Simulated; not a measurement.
## Lattice dynamics of Pd3PbC (Pm-3m)

How does Pd3PbC (Pm-3m) vibrate, and is this structure a minimum?

Program: an electronic-structure code. Level of theory: DFT PBEsol, scalar-relativistic, plane waves, PAW; PAW set soft_1. Results are calculated unless marked as measured.

### 1. Set-up

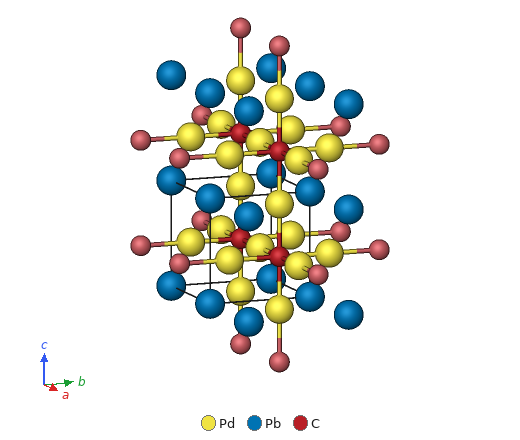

Start, viewed slightly off an axis; palladium yellow, lead blue, carbon red. 2×1×2 cells are drawn. Some periodic images of atoms are drawn too.

### 2. Relaxation

The cell and atoms are relaxed, since residual forces and stress would shift the frequencies.

Input file input.yaml:

```yaml
crystal:
  lattice:
    - [4.298945, 0.0, 0.0]
    - [0.0, 4.298945, 0.0]
    - [0.0, 0.0, 4.298945]
  atoms:
    - { symbol: Pd, position: [0.0, 0.5, 0.5] }
    - { symbol: Pd, position: [0.5, 0.5, 0.0] }
    - { symbol: Pd, position: [0.5, 0.0, 0.5] }
    - { symbol: Pb, position: [0.0, 0.0, 0.0] }
    - { symbol: C, position: [0.5, 0.5, 0.5] }
kpoints:
  mp_grid: { grid: [8, 8, 8] }
hamiltonian:
  xc: pbesol
  pseudopotentials: { kind: paw, paw: { folder: soft_1 }, xc_functional: pbe }
scf:
  occupations: { method: gaussian, width: 0.1 }
output:
  forces: true
  stress: true
  eigenvalues: true
  write_density: true
  write_potential: true
  elf: true
  volumetric_format: npy
relax:
  adjacent_minimum: "off"
  f_tol: 0.005
  max_steps: 80
  cell: { stress_tol: 0.05 }
```

Launch:

```sh
$ dft run input.yaml --threads 4 --pin off --max-ram 10240MiB --backend cpu --events-out ev --progress --plain --runs-dir out
```

Numbers of over 12 decimals in the logs are rounded to 6 here.

The log of the run:

```text
Engine: dft, aarch64-unknown-linux-gnu
Pseudopotentials: kind: paw
Pseudopotential: Pd, paw, valence charge 18, recommended cutoff 420 eV (normal), soft_1/Pd.paw
Pseudopotential: Pb, paw, valence charge 14, recommended cutoff 420 eV (normal), soft_1/Pb.paw
Pseudopotential: C, paw, valence charge 4, recommended cutoff 420 eV (normal), soft_1/C.paw
Functional definition: PBEsol
  exchange = pbesol_x
  correlation = pbesol_c
Crystal: 5 atoms, lattice volume = 79.448 Å³
Basis set: ecut = 420 eV, 1551 PW (Γ), exchange–correlation on 60×60×60 points (8 copies of the dense FFT grid, shifted against one another)
Bands: 44, of which v1, the nominal top of the filled ones, is band 36 counted from 1 (35 counted from 0)
Symmetry: 48 space group operations
Space group: Pm-3m (ITA 221), of the structure as read, at distance tolerance 4.3e-5 Å
k-points: 35 of 512
Non-local potential: Pd, projectors of the file, l = 0: 2, l = 1: 2, l = 2: 2, l = 3: 1
Non-local potential: Pb, projectors of the file, l = 0: 2, l = 1: 2, l = 2: 2, l = 3: 1
Non-local potential: C, projectors of the file, l = 0: 2, l = 1: 2, l = 2: 1
PAW form: soft (Blöchl's): semilocal exchange-correlation on the pseudo side does not see the compensation charge
PAW frozen core: Pd, regenerated for the run's functional, and the local potential with it (the file was generated under x = pbe(κ = 0.804, μ = 0.219515), c = pbe(β = 0.066725))
PAW frozen core: Pb, regenerated for the run's functional, and the local potential with it (the file was generated under x = pbe(κ = 0.804, μ = 0.219515), c = pbe(β = 0.066725))
PAW frozen core: C, regenerated for the run's functional, and the local potential with it (the file was generated under x = pbe(κ = 0.804, μ = 0.219515), c = pbe(β = 0.066725))
PAW one-centre angular grid: Pd, 590 points (default); XC on 64 Gauss nodes
PAW one-centre angular grid: Pb, 590 points (default); XC on 64 Gauss nodes
PAW one-centre angular grid: C, 110 points (default); XC on 64 Gauss nodes
Initial density: superposition of atomic densities (chi_scale 0.1, normalization cell, long waves kept (reshape's long-wave potential 0.00 eV rms))
Initial wavefunctions: pseudopotential atomic-orbital guess
Functional: x = pbesol(κ = 0.804, μ = 0.123457), c = pbesol(β = 0.046)
SCF iter   1: F=—  HF=-32728.933081 eV  |F-HF|=—  |Δ(HF+E_count)|=         —  Δρ=1.70e-1  dr2=2.93e1  ethr=3.10e-3  ⟨swp⟩=6.8  Hψ=6284  notcnv=0  defer=1
preconditioner: auto → Kerker (q_TF=auto, 2.684 Å⁻¹)  [metal: Δε(μ)=0.011 eV  Ē_g=10.667 eV  σ=0.100 eV  W_gap=0.06  n_scr=26 (ndim 8)  ℏωp=28.9 eV  f_vac=0.000  D(μ)=8.06/eV (n_scr^D=92)]
SCF iter   2: F=—  HF=-32724.439553 eV  |F-HF|=—  |Δ(HF+E_count)|=    4.49e0  Δρ=7.71e-2  dr2=6.58e0  ethr=3.10e-3  ⟨swp⟩=2.2  Hψ=3167  notcnv=0  defer=70
SCF iter   3: F=—  HF=-32723.105960 eV  |F-HF|=—  |Δ(HF+E_count)|=    1.33e0  Δρ=1.46e-2  dr2=2.14e-1  ethr=3.10e-3  ⟨swp⟩=2.0  Hψ=2492  notcnv=0  defer=76
SCF iter   4: F=—  HF=-32723.068305 eV  |F-HF|=—  |Δ(HF+E_count)|=   3.77e-2  Δρ=2.93e-3  dr2=5.78e-3  ethr=2.97e-4  ⟨swp⟩=1.7  Hψ=2020  notcnv=0  defer=77
SCF iter   5: F=—  HF=-32723.067616 eV  |F-HF|=—  |Δ(HF+E_count)|=   6.89e-4  Δρ=5.78e-4  dr2=5.61e-4  ethr=8.03e-6  ⟨swp⟩=1.9  Hψ=1929  notcnv=0  defer=77
SCF iter   6: F=—  HF=-32723.067524 eV  |F-HF|=—  |Δ(HF+E_count)|=   9.19e-5  Δρ=1.73e-4  dr2=3.95e-5  ethr=7.79e-7  ⟨swp⟩=2.1  Hψ=2068  notcnv=0  defer=77
SCF iter   7: F=—  HF=-32723.067596 eV  |F-HF|=—  |Δ(HF+E_count)|=   7.18e-5  Δρ=4.37e-5  dr2=2.46e-6  ethr=5.49e-8  ⟨swp⟩=2.1  Hψ=2205  notcnv=0  defer=77
SCF iter   8: F=-32723.067595 eV  HF=-32723.067595 eV  |F-HF|=2.53e-8  |Δ(HF+E_count)|=   6.34e-7  Δρ=1.08e-5  dr2=8.67e-8  ethr=1.39e-10  ⟨swp⟩=13.8  Hψ=11610  notcnv=0
SCF 1 converged in 8 iterations: F = -32723.067595 eV  dr2 = 8.67e-8
  greatest PAW one-centre occupation: 0.999 electrons in one spin orbital (limit 2), on the Pd atom at site 2 (counted from 0), in its partial waves of l = 0
relax step   1: F+E_penalty+E_count = -32723.06759529 eV  Δ(F+E_penalty+E_count) = +0.000e0 eV  max|allowed force component| = 1.510e-28 eV/Å  Δτ_max = 0.0000 Å  P = -7.953 GPa  Ω = 79.448 Å³  (8 SCF iters, dr2 threshold 1.00e-7 eV, accepted)
Crystal: 5 atoms, lattice volume = 73.454 Å³
Basis set: ecut = 420 eV, 1365 PW (Γ), exchange–correlation on 60×60×60 points (8 copies of the dense FFT grid, shifted against one another)
Initial density: handed on by an earlier stage of this run
Initial wavefunctions: those handed on with the density
iter 1 solved again at ethr=2.92e-4 eV; its pass at ethr=3.10e-3 eV (dr2=2.10e-1 eV) is discarded
SCF iter   1: F=—  HF=-32723.204508 eV  |F-HF|=—  |Δ(HF+E_count)|=         —  Δρ=1.47e-2  dr2=2.13e-1  ethr=2.92e-4  ⟨swp⟩=1.3  Hψ=7416  notcnv=0
preconditioner: auto → Kerker (q_TF=auto, 2.719 Å⁻¹)  [metal: Δε(μ)=0.040 eV  Ē_g=11.511 eV  σ=0.100 eV  W_gap=0.21  n_scr=26 (ndim 8)  ℏωp=30.0 eV  f_vac=0.000  D(μ)=2.85/eV (n_scr^D=26)]
SCF iter   2: F=—  HF=-32723.173570 eV  |F-HF|=—  |Δ(HF+E_count)|=   3.09e-2  Δρ=8.01e-3  dr2=6.57e-2  ethr=2.92e-4  ⟨swp⟩=1.5  Hψ=1572  notcnv=0
SCF iter   3: F=—  HF=-32723.159559 eV  |F-HF|=—  |Δ(HF+E_count)|=   1.40e-2  Δρ=1.00e-3  dr2=7.76e-4  ethr=9.12e-5  ⟨swp⟩=2.0  Hψ=2324  notcnv=0
SCF iter   4: F=—  HF=-32723.159430 eV  |F-HF|=—  |Δ(HF+E_count)|=   1.29e-4  Δρ=2.83e-4  dr2=5.92e-5  ethr=1.08e-6  ⟨swp⟩=2.1  Hψ=2007  notcnv=0
SCF iter   5: F=—  HF=-32723.159462 eV  |F-HF|=—  |Δ(HF+E_count)|=   3.18e-5  Δρ=5.80e-5  dr2=4.87e-6  ethr=8.22e-8  ⟨swp⟩=2.5  Hψ=2318  notcnv=0
SCF iter   6: F=-32723.159460 eV  HF=-32723.159461 eV  |F-HF|=1.64e-7  |Δ(HF+E_count)|=   1.14e-6  Δρ=1.36e-5  dr2=2.23e-7  ethr=6.94e-10  ⟨swp⟩=11.7  Hψ=11805  notcnv=0
SCF 2 converged in 6 iterations: F = -32723.159460 eV  dr2 = 2.23e-7
  Residual-converged pass: ⟨swp⟩=1.0  Hψ=1681  notcnv=0  max |occ|·‖R‖ = 7.1e-9 eV (tolerance 1.0e-8 eV)  dr2=2.23e-7  dr2_onsite=1.18e-8  max |Δocc| = 3.1e-10
relax step   2: F+E_penalty+E_count = -32723.15946038 eV  Δ(F+E_penalty+E_count) = -9.187e-2 eV  max|allowed force component| = 4.397e-29 eV/Å  Δτ_max = 0.0000 Å  P = +4.198 GPa  Ω = 73.454 Å³  energy of the carried Pulay correction = +2.779e-3 eV  (6 SCF iters, dr2 threshold 5.00e-7 eV, accepted)
Crystal: 5 atoms, lattice volume = 75.420 Å³
Basis set: ecut = 420 eV, 1419 PW (Γ), exchange–correlation on 60×60×60 points (8 copies of the dense FFT grid, shifted against one another)
iter 1 solved again at ethr=3.52e-5 eV; its pass at ethr=3.10e-3 eV (dr2=2.54e-2 eV) is discarded
SCF iter   1: F=—  HF=-32723.186252 eV  |F-HF|=—  |Δ(HF+E_count)|=         —  Δρ=5.09e-3  dr2=2.70e-2  ethr=3.52e-5  ⟨swp⟩=1.5  Hψ=6635  notcnv=0
preconditioner: auto → Kerker (q_TF=auto, 2.707 Å⁻¹)  [metal: Δε(μ)=0.013 eV  Ē_g=11.371 eV  σ=0.100 eV  W_gap=0.08  n_scr=26 (ndim 8)  ℏωp=29.6 eV  f_vac=0.000  D(μ)=2.37/eV (n_scr^D=18)]
SCF iter   2: F=—  HF=-32723.182353 eV  |F-HF|=—  |Δ(HF+E_count)|=   3.90e-3  Δρ=2.78e-3  dr2=8.32e-3  ethr=3.52e-5  ⟨swp⟩=1.1  Hψ=1542  notcnv=0
SCF iter   3: F=—  HF=-32723.180573 eV  |F-HF|=—  |Δ(HF+E_count)|=   1.78e-3  Δρ=3.39e-4  dr2=9.36e-5  ethr=1.16e-5  ⟨swp⟩=2.0  Hψ=1965  notcnv=0
SCF iter   4: F=—  HF=-32723.180627 eV  |F-HF|=—  |Δ(HF+E_count)|=   5.48e-5  Δρ=1.06e-4  dr2=8.15e-6  ethr=1.30e-7  ⟨swp⟩=2.1  Hψ=2052  notcnv=0
SCF iter   5: F=—  HF=-32723.180626 eV  |F-HF|=—  |Δ(HF+E_count)|=   1.38e-6  Δρ=2.32e-5  dr2=7.74e-7  ethr=1.13e-8  ⟨swp⟩=2.6  Hψ=2521  notcnv=0
SCF iter   6: F=-32723.180626 eV  HF=-32723.180626 eV  |F-HF|=3.05e-8  |Δ(HF+E_count)|=   1.71e-7  Δρ=5.67e-6  dr2=4.05e-8  ethr=6.94e-10  ⟨swp⟩=10.8  Hψ=10220  notcnv=0
SCF 3 converged in 6 iterations: F = -32723.180626 eV  dr2 = 4.05e-8
relax step   3: F+E_penalty+E_count = -32723.18062572 eV  Δ(F+E_penalty+E_count) = -2.117e-2 eV  max|allowed force component| = 2.577e-29 eV/Å  Δτ_max = 0.0000 Å  P = -0.471 GPa  Ω = 75.420 Å³  energy of the carried Pulay correction = +1.844e-3 eV  (6 SCF iters, dr2 threshold 5.00e-7 eV, accepted)
[...]
relax step   4: F+E_penalty+E_count = -32723.18103454 eV  Δ(F+E_penalty+E_count) = -4.088e-4 eV  max|allowed force component| = 1.273e-29 eV/Å  Δτ_max = 0.0000 Å  P = -0.023 GPa  Ω = 75.217 Å³  energy of the carried Pulay correction = +1.939e-3 eV  (6 SCF iters, dr2 threshold 5.00e-7 eV, accepted)
Initial wavefunctions: pseudopotential atomic-orbital guess (no wavefunctions were taken with the density)
iter 1 solved again at ethr=2.13e-8 eV; its pass at ethr=3.10e-3 eV (dr2=1.53e-5 eV) is discarded
SCF iter   1: F=—  HF=-32723.179064 eV  |F-HF|=—  |Δ(HF+E_count)|=         —  Δρ=1.26e-4  dr2=2.14e-6  ethr=2.13e-8  ⟨swp⟩=3.7  Hψ=10198  notcnv=0
preconditioner: auto → Kerker (q_TF=auto, 2.708 Å⁻¹)  [metal: Δε(μ)=0.013 eV  Ē_g=11.375 eV  σ=0.100 eV  W_gap=0.08  n_scr=26 (ndim 8)  ℏωp=29.7 eV  f_vac=0.000  D(μ)=2.48/eV (n_scr^D=18)]
SCF iter   2: F=—  HF=-32723.179125 eV  |F-HF|=—  |Δ(HF+E_count)|=   6.07e-5  Δρ=6.42e-5  dr2=4.87e-7  ethr=2.97e-9  ⟨swp⟩=2.0  Hψ=2803  notcnv=0
SCF iter   3: F=—  HF=-32723.179125 eV  |F-HF|=—  |Δ(HF+E_count)|=   4.00e-7  Δρ=8.66e-6  dr2=1.06e-8  ethr=6.76e-10  ⟨swp⟩=2.8  Hψ=2852  notcnv=0
SCF iter   4: F=—  HF=-32723.179125 eV  |F-HF|=—  |Δ(HF+E_count)|=   8.51e-9  Δρ=7.74e-7  dr2=3.24e-10  ethr=1.47e-11  ⟨swp⟩=2.5  Hψ=2233  notcnv=0
iter 5 did not close the SCF: its close was put off for the readings that it lacked (scf_convergence_deferred on its scf_iter line)
SCF iter   5: F=-32723.179125 eV  HF=-32723.179125 eV  |F-HF|=1.46e-11  |Δ(HF+E_count)|=  1.09e-10  Δρ=1.49e-7  dr2=1.92e-11  ethr=1.00e-12  ⟨swp⟩=1.0  Hψ=1541  notcnv=0
SCF iter   6: F=-32723.179125 eV  HF=-32723.179125 eV  |F-HF|=3.64e-12  |Δ(HF+E_count)|=  1.46e-11  Δρ=5.92e-8  dr2=2.68e-12  ethr=1.00e-12  ⟨swp⟩=5.8  Hψ=6807  notcnv=0
SCF 5 converged in 6 iterations: F = -32723.179125 eV  dr2 = 2.68e-12
  greatest PAW one-centre occupation: 0.999 electrons in one spin orbital (limit 2), on the Pd atom at site 0 (counted from 0), in its partial waves of l = 0
relax step   5: F+E_penalty+E_count = -32723.17912535 eV  Δ(F+E_penalty+E_count) = +1.909e-3 eV  max|allowed force component| = 1.189e-29 eV/Å  Δτ_max = 0.0000 Å  P = -0.029 GPa  Ω = 75.217 Å³  stress off target by 2.91e-2 GPa  SCF on the basis re-selected at this cell (its energy is not comparable with the rows above)  (6 SCF iters)
basis re-selected at this cell: Δ(F+E_penalty+E_count) = +1.909e-3 eV, ΔP = -0.006 GPa vs the last step (what re-selecting the basis moved, of the pressure what is left beyond the Pulay correction that the steps carried, after the strain that the cell walked since its last selection, with what the two solves' SCF thresholds leave and, on support functions, any second-order correction that the steps lacked; it is no m [...]
SCF converged after 6 iterations
Free energy (F): -32723.179125 eV
Harris-Foulkes:  -32723.179125 eV  (|F-HF|=3.64e-12)
Internal energy: -32723.166742 eV  (E = F + TS)
E sigma→0 (E₀):  -32723.172933 eV
Entropy (-TS):   -0.012384 eV (-2.477 meV/atom)
Fermi energy:    17.337336 eV
--- Per-component energies (eV) ---
  E_band       = -480.303401
  E_kinetic    = 1725.023202
  E_local      = -7170.403248  (includes V_loc(G=0)·N_el)
  E_nonlocal   = 1452.232974
  E_hartree    = 2898.007714
  E_xc         = -663.689653
  E_vxc        = -720.105082  (∫ρ·V_xc dr)
  E_paw        = -21577.910972  (= ΣΔE_a)
  E_vpaw       = -1563.067370  (= ΣTr[D̂ρ^β])
  E_aug_tail   = 0.000645  (compensation charges beyond the density's cutoff)
  E_ewald      = -9387.418249
  E_core_change = 0.990846  (= ΣΔE_core)
  E_smearing   = -0.012384  (= −TS)
  E_closure    = 0.000000  (closes the sum)
  Σ components = -32723.179125   (vs F -32723.179125, Δ=0.00e0)
--- Forces (eV/Å), atoms counted from 1 ---
  atom   1  Pd     0.00000000    -0.00000000    -0.00000000
  atom   2  Pd    -0.00000000    -0.00000000     0.00000000
  atom   3  Pd     0.00000000     0.00000000    -0.00000000
  atom   4  Pb     0.00000000    -0.00000000     0.00000000
  atom   5  C      0.00000000     0.00000000    -0.00000000
  max |Σ_I F_I| component: 7.10e-30 eV/Å
--- Stress (GPa, compression-positive) ---
       -0.029076       0.000000       0.000000
        0.000000      -0.029076       0.000000
        0.000000       0.000000      -0.029076
  P = ⅓ Tr σ = -0.0291 GPa (-0.291 kbar)
--- Band table (eV; the first three rows and the last of 35) ---
  k-point 0: bands = [... 32 lower, 16.2036, 16.2036, 16.2036, 16.2096, 17.7966, 18.9063, 18.9063, 18.9063, ... 4 higher]
  k-point 1: bands = [... 32 lower, 16.1277, 16.2038, 16.3859, 16.3859, 17.5619, 19.1282, 19.1282, 19.2967, ... 4 higher]
  k-point 2: bands = [... 32 lower, 15.8977, 16.2043, 16.8197, 16.8197, 17.6270, 19.6144, 19.6821, 19.6821, ... 4 higher]
  k-point 34: bands = [... 32 lower, 15.3233, 16.0816, 16.0816, 16.0816, 16.3955, 18.9190, 18.9190, 18.9190, ... 4 higher]
--- Relaxed structure (4 steps of the walk, 4 accepted, 1 SCFs on fresh bases) ---
  F+E_penalty+E_count = -32723.17912535 eV   max|allowed force component| = 1.189e-29 eV/Å   (the final SCF, on the basis selected at the relaxed cell)
  cell:  # Å, volume = 75.2174 Å³
    - [4.221234, 0, 0]
    - [0, 4.221234, 0]
    - [0, 0, 4.221234]
  atoms:
    - { symbol: Pd, position: [0, 0.5, 0.5] }
    - { symbol: Pd, position: [0.5, 0.5, 0] }
    - { symbol: Pd, position: [0.5, 0, 0.5] }
    - { symbol: Pb, position: [0, 0, 0] }
    - { symbol: C, position: [0.5, 0.5, 0.5] }
```

It took 8.4 s on 4 threads of Arm Neoverse V2, shared host; peak memory 0.52 GiB; 31 s of CPU time.

Relaxation path:

```
step  energy less that of the first step (eV)  largest force component (eV/Å)  pressure (GPa)  volume (Å³)
   1                                   0.0000                          0.0000           -7.95        79.45
   2                                  -0.0919                          0.0000            4.20        73.45
   3                                  -0.1130                          0.0000           -0.47        75.42
   4                                  -0.1134                          0.0000           -0.02        75.22
  5*                                  -0.1115                          0.0000           -0.03        75.22
```

Relaxation steps marked * repeat the geometry before them on a plane-wave basis chosen anew for their cell, so energy and pressure can jump there.

The run keeps the 48 symmetry operations that it works with, so distortions that break them were not tested.

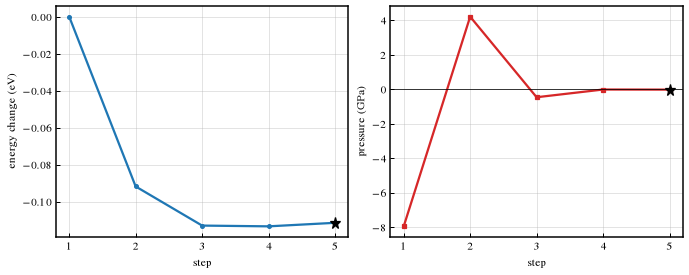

Energy and pressure along the relaxation. Stars mark steps on a basis chosen anew.

```
conventional cell, symmetrised  before  after  change
                         a (Å)   4.299  4.221  -1.8 %
                         b (Å)   4.299  4.221  -1.8 %
                         c (Å)   4.299  4.221  -1.8 %
              volume (Å³/atom)   15.89  15.04  -5.3 %
```

Numbers from this step:

```yaml
pressure: -0.02908 GPa
volume_per_atom: 15.04 Å³
gap_on_the_k_mesh: 0 eV
```

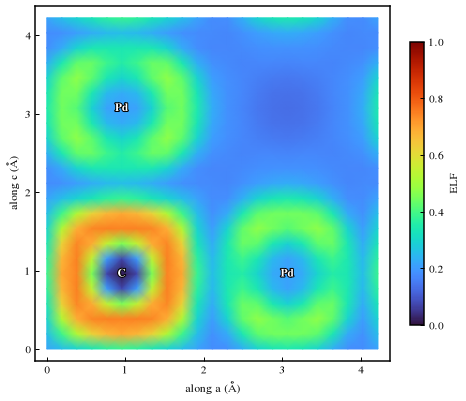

ELF in the ac plane at fractional y = 0.500, with atoms of Pd and C within 0.2 Å of it. It is the smooth field of the valence electrons, not physical close to the nuclei. The map starts off the cell's origin, so that atoms lie inside it.

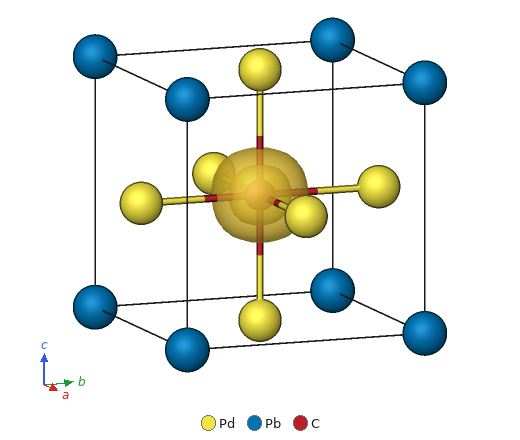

Surface of ELF = 0.67.

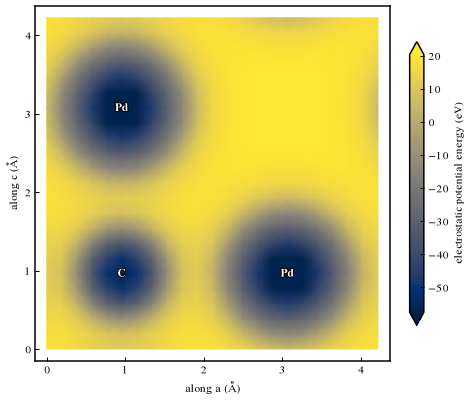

Electrostatic potential energy in the ac plane at fractional y = 0.500, with atoms of Pd and C within 0.2 Å of it. With pseudopotentials it is smooth inside the atoms' cores, unlike the true potential. The map starts off the cell's origin, so that atoms lie inside it.

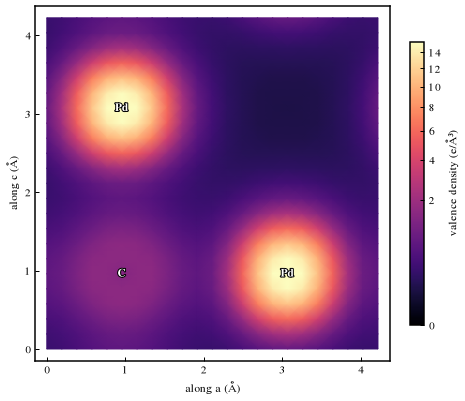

Valence density in the ac plane at fractional y = 0.500, with atoms of Pd and C within 0.2 Å of it. It is the smooth field of the valence electrons, not physical close to the nuclei. The map starts off the cell's origin, so that atoms lie inside it. The colour scale is stretched toward low values.

In this step the volume went from 15.89 to 15.04 Å³/atom.

### 3. Relaxing to small forces for the phonons

Phonons need a cell at rest on their own settings, so the relaxation is repeated with tight tolerances on forces and stress, using the mesh and the filling of the phonon run that follows.

input.yaml, the sections that differ from step 2:

```yaml
crystal:
  lattice:
    - [4.2212337486, 0.0, 0.0]
    - [0.0, 4.2212337486, 0.0]
    - [0.0, 0.0, 4.2212337486]
  atoms:
    - { symbol: Pd, position: [0.0, 0.5, 0.5] }
    - { symbol: Pd, position: [0.5, 0.5, 0.0] }
    - { symbol: Pd, position: [0.5, 0.0, 0.5] }
    - { symbol: Pb, position: [0.0, 0.0, 0.0] }
    - { symbol: C, position: [0.5, 0.5, 0.5] }
scf:
  occupations: { method: methfessel_paxton, width: 0.2 }
output:
  forces: true
  stress: true
  eigenvalues: true
relax:
  adjacent_minimum: "off"
  f_tol: 0.001
  max_steps: 60
  cell: { stress_tol: 0.01 }
# kpoints, hamiltonian: as in step 2
```

The log of the run:

```text
[...]
Crystal: 5 atoms, lattice volume = 75.217 Å³
Basis set: ecut = 420 eV, 1419 PW (Γ), exchange–correlation on 60×60×60 points (8 copies of the dense FFT grid, shifted against one another)
Bands: 44, of which v1, the nominal top of the filled ones, is band 36 counted from 1 (35 counted from 0)
Symmetry: 48 space group operations
[...]
k-points: 35 of 512
[...]
--- Relaxed structure (3 steps of the walk, 3 accepted, 1 SCFs on fresh bases) ---
[...]
cell:  # Å, volume = 75.1987 Å³
    - [4.220884, 0, 0]
    - [0, 4.220884, 0.0]
    - [0, 0.0, 4.220884]
  atoms:
    - { symbol: Pd, position: [0, 0.5, 0.5] }
    - { symbol: Pd, position: [0.5, 0.5, 0] }
    - { symbol: Pd, position: [0.5, 0, 0.5] }
    - { symbol: Pb, position: [0, 0, 0] }
    - { symbol: C, position: [0.5, 0.5, 0.5] }
[key lines of the parts left out:]
SCF converged after 4 iterations
Free energy (F): -32723.170019 eV
Fermi energy:    17.339797 eV
P = ⅓ Tr σ = -0.0002 GPa (-0.002 kbar)
```

Wall time 5.3 s (4 threads); peak memory 0.5 GiB.

Little changed from the start: no atom moved by 0.005 Å and no cell edge by 0.1 %.

This step gave:

```
pressure : -1.57e-4 GPa
```

The forces vanish by symmetry and the pressure is 0.000 GPa, within the tolerances set. The cell now holds 15.04 Å³/atom.

(Continued in part 2 of 3.)

[Logs are printed without paths, hosts, clocks, repeated set-up lines and the standing remarks that a program may print on its own settings, such as how far it seeks lower states.]

[Hosts, paths, dates, database ids (printed as entryN), source tags and the programs' standing remarks are cut or masked in the printed files.]
